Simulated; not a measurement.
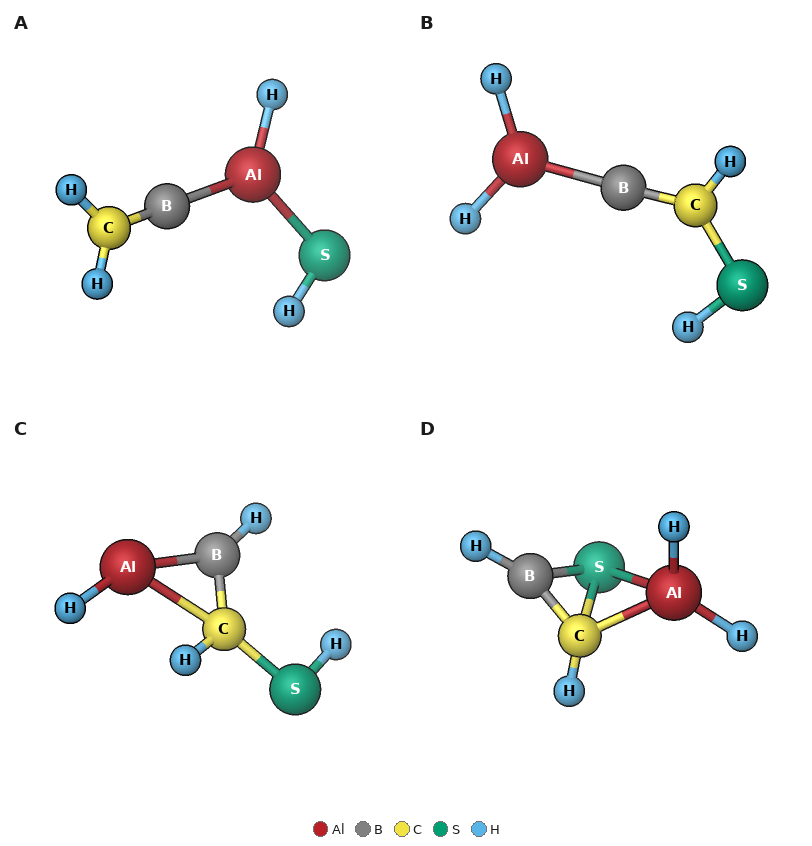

4 stationary structures of one formula. Geometries: PBE-D4/def2-SVP. Electronic energies: PBE-D4/def2-SVP, without zero-point energy. No frequency run is at hand to confirm each as a minimum. Each is one conformer, not always the lowest.

> Rank them by energy, lowest first.

D is lowest (C1); A lies 9.4 kcal/mol above it (Cs), C lies 32.4 kcal/mol above it (Cs), B lies 47.1 kcal/mol above it (Cs).

Timing: 4 timed runs behind this (inputs of 8 atoms) took 15 to 78 s of wall time each, on 2 threads of Arm Neoverse V1. The hosts were shared with other jobs. The program was a development build.
